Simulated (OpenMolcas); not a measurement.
## Run report: AlH3, single-point calculation

- system: AlH3
- method: CASPT2/pcseg-0 (OpenMolcas 26.06)

A bond length was changed on purpose from its optimised value.

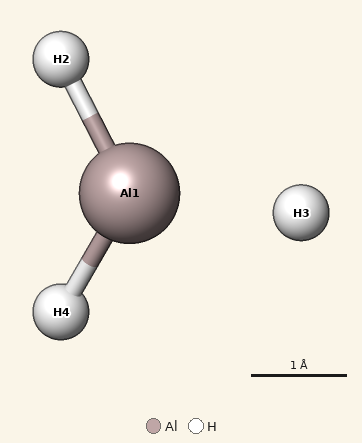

*The structure (ball-and-stick view, seen at a tilt; atoms are numbered from 1 in the order of the input). Sticks mark near contacts.*

Input file:
```
>>> EXPORT MOLCAS_PRINT=2
&GATEWAY
BasLib
$CurrDir
Coord
4
angstrom
Al       0.352327       0.189501      -0.032650
H        0.971827       0.875201       1.256050
H       -1.340800      -0.832000       0.105100
H        1.088027       0.320001      -1.431450
Basis
pcseg-0
Group
NoSym
&SEWARD
&RASSCF
FileOrb
$CurrDir/step2.RasOrb
Spin
1
Nactel
2 0 0
Inactive
7
Ras2
2
OrbListing
Nothing
OrbAppear
Compact
&CASPT2
Imaginary
0.1
Frozen
5
```

Launch command:
```bash
export MOLCAS_MEM=1860
pymolcas step3.inp > step3.log
```

What the program printed:
```
--- Start Module: gateway ---

                                              &GATEWAY

                       available to each process: 1.9 GB of memory, 1 thread

 Basis Set     1 Label: AL.PCSEG-0
 Basis set is read from library:.
 basistype.tbl is not found

 Basis Set     2 Label: H.PCSEG-0
 Basis set is read from library:.
 basistype.tbl is not found

++    Symmetry information:
      ---------------------

                    Character Table for C1

                             E
                    a        1  x, y, xy, Rz, z, xz, Ry, yz, Rx, I
--

++    Basis set information:
      ----------------------

      Basis set label: AL.PCSEG-0.........

      Electronic valence basis set:
      ------------------
      Associated Effective Charge  13.000000 au
      Associated Actual Charge     13.000000 au
      Nuclear Model: Point charge

      Shell  nPrim  nBasis  Cartesian Spherical Contaminant
         s       9       4        X
         p       6       3        X

      Basis set label: H.PCSEG-0.........

      Electronic valence basis set:
      ------------------
      Associated Effective Charge   1.000000 au
      Associated Actual Charge      1.000000 au
      Nuclear Model: Point charge

      Shell  nPrim  nBasis  Cartesian Spherical Contaminant
         s       3       2        X
--

++    Molecular structure info:
      -------------------------

                    ************************************************
                    **** Cartesian Coordinates / bohr, angstrom ****
                    ************************************************

     Center  Label                x              y              z                     x              y              z
        1      AL1              0.665802       0.358105      -0.061700              0.352327       0.189501      -0.032650
        2      H2               1.836487       1.653890       2.373591              0.971827       0.875201       1.256050
        3      H3              -2.533745      -1.572252       0.198610             -1.340800      -0.832000       0.105100
        4      H4               2.056073       0.604714      -2.705048              1.088027       0.320001      -1.431450

                    ***************************************
                    *    InterNuclear Distances / bohr    *
                    ***************************************

               1 AL1           2 H2            3 H3            4 H4
    1 AL1      0.000000
    2 H2       2.996698        0.000000
    3 H3       3.745816        5.851278        0.000000
    4 H4       2.996826        5.190526        5.851226        0.000000

                    *******************************************
                    *    InterNuclear Distances / angstrom    *
                    *******************************************

               1 AL1           2 H2            3 H3            4 H4
    1 AL1      0.000000
    2 H2       1.585784        0.000000
    3 H3       1.982200        3.096363        0.000000
    4 H4       1.585852        2.746708        3.096335        0.000000

                    **************************************
                    *    Valence Bond Angles / degree    *
                    **************************************
                          Atom centers                 Phi
                      2 H2       1 AL1      4 H4       120.00
--

            Nuclear Potential Energy             12.68103572 au

--- Stop Module: gateway /rc=_RC_ALL_IS_WELL_ ---

--- Start Module: seward ---

                                              &SEWARD

                       available to each process: 1.9 GB of memory, 1 thread

               SEWARD will generate:
                  Multipole Moment integrals up to order  2
                  Kinetic Energy integrals
                  Nuclear Attraction integrals (point charge)
                  One-Electron Hamiltonian integrals
                  Velocity integrals
                  Orbital angular momentum around (  0.6444   0.3451  -0.0599 )
                  Velocity quadrupole around (  0.6444   0.3451  -0.0599 )
                  Two-Electron Repulsion integrals

                   Integrals are discarded if absolute value <: 1.00E-14
                   Integral cutoff threshold is set to       <: 1.00E-16

            Nuclear Potential Energy             12.68103572 au

      Basis set specifications :
      Symmetry species         a
      Basis functions           19

--- Stop Module: seward /rc=_RC_ALL_IS_WELL_ ---

--- Start Module: rasscf ---

                                              &RASSCF

                       available to each process: 1.9 GB of memory, 1 thread

      Header of the ONEINT file:
      --------------------------

      OrdInt status: non-squared

      Cartesian coordinates in angstrom:
      -----------------------------------------------------
      No.  Label        X            Y            Z
      -----------------------------------------------------
       1   AL1        0.35232700   0.18950100  -0.03265000
       2   H2         0.97182700   0.87520100   1.25605000
       3   H3        -1.34080000  -0.83200000   0.10510000
       4   H4         1.08802700   0.32000100  -1.43145000
      -----------------------------------------------------
      Nuclear repulsion energy =   12.68103572

++    Wave function specifications:
      -----------------------------

      Number of closed shell electrons          14
      Number of electrons in active shells       2
      Max number of holes in RAS1 space          0
      Max nr of electrons in RAS3 space          0
      Number of inactive orbitals                7
      Number of active orbitals                  2
      Number of secondary orbitals              10
      Spin quantum number                      0.0
      State symmetry                             1
--

++    Orbital specifications:
      -----------------------

      Symmetry species                           1
                                                 a
      Frozen orbitals                            0
      Inactive orbitals                          7
      Active orbitals                            2
      RAS1 orbitals                              0
      RAS2 orbitals                              2
      RAS3 orbitals                              0
      Secondary orbitals                        10
      Deleted orbitals                           0
      Number of basis functions                 19
--

++    CI expansion specifications:
      ----------------------------

      Number of CSFs                             3
      Number of spin combinations                3
      Number of determinants                     4
      Number of root(s) required                 1
      Root chosen for geometry opt.              1
      CI root used                               1

      highest root included in the CI            1
      max. size of the explicit Hamiltonian      3
--

++    Optimization specifications:
      ----------------------------

      RASSCF algorithm: Conventional
      Maximum number of macro iterations       200
      Maximum number of SX iterations          100
      Threshold for RASSCF energy            1.000E-08
      Threshold for max MO rotation          1.000E-01
      Threshold for max BLB element          1.000E-04
      Level shift parameter                  5.000E-01
      Make Quasi-Newton update
--

      The MO-coefficients are taken from the file:
      step2.RasOrb
      Title: RASSCF average (pseudo-natural) orbitals

      Total molecular charge    0.00

      ************************************************************************************************************************
      *                                            Wave function control section                                             *
      ************************************************************************************************************************

                                         RASSCF iterations: Energy and convergence statistics
                                         ----------------------------------------------------

          iter iter root      energy       change     param      element    value   shift minimum  type update hh:mm:ss
 Nr of preliminary CI iterations:   1
        1   1    3    1  -243.28939176    0.00E+00  -5.90E-06    8  13 1 -1.09E-06   0.08   0.00    SX    NO    0:00:00
        2   1    2    1  -243.28939176   -1.72E-11  -3.17E-06    8  17 1 -6.09E-07   0.08   0.00    SX    NO    0:00:00
        3   1    2    1  -243.28939176   -3.50E-12  -1.68E-06    8  10 1 -3.50E-07   0.08   0.00    SX    NO    0:00:00
        4   1    2    1  -243.28939176   -8.53E-13  -8.78E-07    8  10 1 -2.31E-07   0.08   0.00    SX    NO    0:00:00
      Convergence after  4 iterations
        5   1    2    1  -243.28939176   -3.41E-13  -8.78E-07    8  10 1 -1.55E-07   0.08   0.00    SX    NO    0:00:00

      ************************************************************************************************************************
                                                      Wave function printout:
                       occupation of active orbitals, and spin coupling of open shells (u,d: Spin up or down)
      ************************************************************************************************************************

      Note: transformation to natural orbitals
      has been made, which may change the order of the CSFs.

      printout of CI-coefficients larger than  0.05 for root  1
      energy=    -243.289392
      conf/sym  11     Coeff  Weight
             1  20   0.99376 0.98756
             3  02  -0.11156 0.01244

      Natural orbitals and occupation numbers for root  1
      sym 1:   1.975110   0.024890

      ************************************************************************************************************************
      *                                                    Final results                                                     *
      ************************************************************************************************************************

++    Final optimization conditions:
      ------------------------------

      Average CI energy                            -243.28939176
      RASSCF energy for state  1                   -243.28939176
      Super-CI energy                                -0.00000000
      RASSCF energy change                           -0.00000000
      Max change in MO coefficients              -2.826E-06
      Max non-diagonal density matrix element    -8.782E-07
      Maximum BLB matrix element                 -1.553E-07
      (orbital pair   8,  10 in symmetry   1)
      Norm of electronic gradient            2.434E-07
--

      Final state energy(ies):
      ------------------------

::    RASSCF root number  1 Total energy:   -243.28939176
      Von Neumann Entropy (Root   1) =  0.09660

      Mulliken population analysis for root number:  1
      -----------------------------------------------

++    Molecular charges:
      ------------------

      Mulliken charges per centre
      ---------------------------

                AL1     H2      H3      H4
      Total   12.1060  1.2867  1.2744  1.3329

      N-E      0.8940 -0.2867 -0.2744 -0.3329

      Total electronic charge=   16.000000

      Total            charge=   -0.000000
--

      Expectation values of various properties for root number:  1
      -----------------------------------------------------------

++    Molecular properties:
      ---------------------

      Charge (e):
                      =   -0.0000
      Dipole Moment (debye):
      Origin of the operator (angstrom)=    0.3410    0.1826   -0.0317
                   X=  8.1025E-01               Y=  5.2920E-01               Z=  9.5446E-02           Total=  9.7245E-01
      Quadrupole Moment (debye*angstrom):
      Origin of the operator (angstrom)=    0.3410    0.1826   -0.0317
                  XX= -2.0277E+01              XY= -4.4349E+00              XZ=  1.1110E+00              YY= -1.5763E+01
                  YZ= -1.1761E+00              ZZ= -2.0726E+01
      In traceless form (debye*angstrom)
                  XX= -2.0322E+00              XY= -6.6523E+00              XZ=  1.6665E+00              YY=  4.7383E+00
                  YZ= -1.7642E+00              ZZ= -2.7061E+00
--

      Average orbitals are written to the RASORB file
      Natural orbitals for root   1 are written to the RASORB.1 file
      Spin density orbitals for root   1 are written to the SPDORB.1 file

--- Stop Module: rasscf /rc=_RC_ALL_IS_WELL_ ---

--- Start Module: caspt2 ---

                                              &CASPT2

                       available to each process: 1.9 GB of memory, 1 thread

 ###############################################################################
 ###    WARNING: User changed nr of frozen orbitals.                         ###
 ###############################################################################

++    Wave function specifications:
      -----------------------------

      Number of closed shell electrons           4
      Number of electrons in active shells       2
      Max number of holes in RAS1 space          0
      Max number of electrons in RAS3 space      0
      Number of inactive orbitals                2
      Number of active orbitals                  2
      Number of secondary orbitals              10
      Spin quantum number                      0.0
      State symmetry                             1
      Number of CSFs                             3
      Number of CASSCF root(s) available         1
      CASPT2 state passed to geometry opt.       1
      A file JOBMIX will be created
      This is a CASSCF or RASSCF reference function
--

++    Orbital specifications:
      -----------------------

      Symmetry species                           1
                                                 a
      Frozen orbitals                            5
      Inactive orbitals                          2
      Active orbitals                            2
      Secondary orbitals                        10
      Deleted orbitals                           0
      Number of basis functions                 19
--

++    CASPT2 specifications:
      ----------------------

      Type of calculation                        SS-CASPT2
      Fock operator                              state-specific
      IPEA shift                                 0.25
      Real shift                                 0.00
      Imaginary shift                            0.10
      The input orbitals will be transformed to quasi-canonical
--

--------------------------------------------------------------------------------
 Estimated memory requirements:
  POLY3 :                   250070
  RHS:                      250835
  SIGMA :                   250880
  PRPCTL:                        0
 Available workspace:    232491408

++ CASPT2 computation for group   1

********************************************************************************
 Multi-State initialization phase begins for group   1
--------------------------------------------------------------------------------
********************************************************************************
 Compute H0 matrices for state    1
--------------------------------------------------------------------------------
--------------------------------------------------------------------------------
 H0 matrices have been computed.

********************************************************************************
  CASPT2 EQUATION SOLUTION
--------------------------------------------------------------------------------

  Total nr of CASPT2 parameters:
   Before reduction:        1166
   After  reduction:         852

 Variance of |WF0>:       0.0661660854

 The contributions to the second order correlation energy in atomic units.
-----------------------------------------------------------------------------------------------------------------------------
  IT.      VJTU        VJTI        ATVX        AIVX        VJAI        BVAT        BJAT        BJAI        TOTAL       RNORM
-----------------------------------------------------------------------------------------------------------------------------
   1     0.000000   -0.000250    0.000000   -0.000683   -0.002780   -0.002271   -0.003784   -0.024718   -0.034486    0.006644
   2     0.000000   -0.000275    0.000000   -0.000717   -0.002866   -0.002325   -0.003797   -0.024790   -0.034771    0.001643
   3     0.000000   -0.000278    0.000000   -0.000713   -0.002861   -0.002322   -0.003792   -0.024772   -0.034738    0.000439
   4     0.000000   -0.000280    0.000000   -0.000712   -0.002857   -0.002319   -0.003791   -0.024766   -0.034724    0.000084
   5     0.000000   -0.000280    0.000000   -0.000713   -0.002857   -0.002320   -0.003791   -0.024766   -0.034726    0.000017
   6     0.000000   -0.000280    0.000000   -0.000713   -0.002857   -0.002320   -0.003791   -0.024767   -0.034727    0.000003
-----------------------------------------------------------------------------------------------------------------------------

  FINAL CASPT2 RESULT:

      Reference energy:        -243.2893917605
      E2 (Non-variational):      -0.0347266553
      Shift correction:          -0.0001316063
      E2 (Variational):          -0.0348582616
      Total energy:            -243.3242500221
      Residual norm:              0.0000008570
      Reference weight:           0.97965

      Contributions to the CASPT2 correlation energy
      Active & Virtual Only:         -0.0023197342
      One Inactive Excited:          -0.0045036499
      Two Inactive Excited:          -0.0279032712

++ Denominators, etc.
--------------------------------------------------------------------------------------------------------------
 Report on small energy denominators, large coefficients, and large energy contributions.
CASE  SYMM ACTIVE-MIX  NON-ACTIVE INDICES          DENOMINATOR     RHS VALUE       COEFFICIENT     CONTRIBUTION
VJAIP    1  Mu1.0001  Se1.011 In1.007 In1.007       1.38227517      0.02512670     -0.02502688     -0.00062884
BJAIP    1  Se1.011 In1.007 Se1.011 In1.007         1.07875470      0.06021536     -0.05676445     -0.00341809
BJAIP    1  Se1.011 In1.007 Se1.018 In1.007         1.88712380     -0.05484381      0.02902995     -0.00159211
BJAIP    1  Se1.018 In1.007 Se1.018 In1.007         2.69549290      0.08176597     -0.03026568     -0.00247470
--

   (Skipping property calculation,
    use PROP keyword to activate)
--

  Total CASPT2 energies:
::    CASPT2 Root  1     Total energy:   -243.32425002

  A NEW JOBIPH FILE NAMED 'JOBMIX' IS PREPARED.
********************************************************************************
--- Stop Module: caspt2 /rc=_RC_ALL_IS_WELL_ ---

.##################.
.# Happy landing! #.
.##################.

    Timing: Wall=1.27 User=0.96 System=0.30
```

Results in brief:

```tsv
quantity	value
outcome	converged
total energy	−243.324250 hartree
CASSCF energy	−243.289392 hartree
basis functions	19
hardware	1 thread of Arm Neoverse V2, 24 GiB of memory available, shared host
wall time	1.5 s
peak memory	0.37 GiB
```
